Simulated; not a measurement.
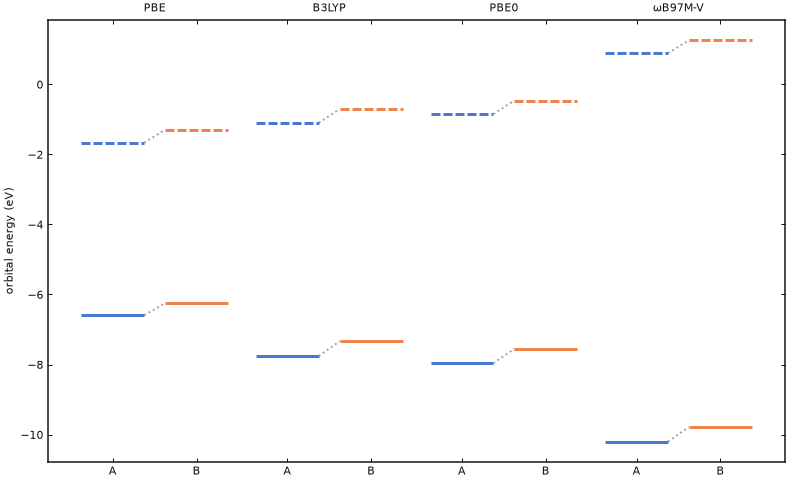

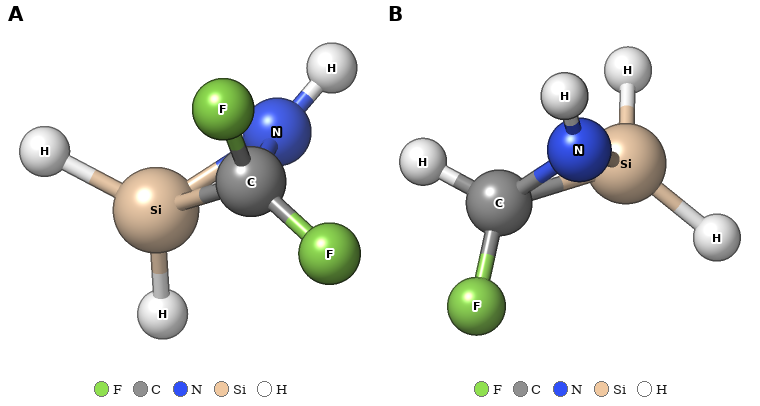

One change: A, CH₃F₂NSi (SMILES FC1(F)N[SiH2]1), becomes B, CH₄FNSi (SMILES F[C@H]1N[SiH2]1). F on C is replaced by H. HOMO (solid) and LUMO (dashed) computed in def2-TZVPP at PBE0-D4/def2-TZVP geometries, both minima by their frequencies, gas phase. Empty levels above zero depend strongly on the basis.

**What does the change do to HOMO and LUMO?**

PBE: the HOMO rises by 0.34 eV, the LUMO rises by 0.38 eV, and the separation goes from 4.92 to 4.96 eV. B3LYP: the HOMO rises by 0.42 eV, the LUMO rises by 0.39 eV, and the separation goes from 6.66 to 6.63 eV. PBE0: the HOMO rises by 0.41 eV, the LUMO rises by 0.39 eV, and the separation goes from 7.11 to 7.09 eV. ωB97M-V: the HOMO rises by 0.41 eV, the LUMO rises by 0.37 eV, and the separation goes from 11.09 to 11.04 eV.

**Do the functionals agree on the effect?**

They agree on the direction for both levels; the HOMO shift lies between 0.34 and 0.42 eV and the LUMO shift between 0.37 and 0.39 eV, while the separations themselves differ by up to 6.2 eV between functionals.
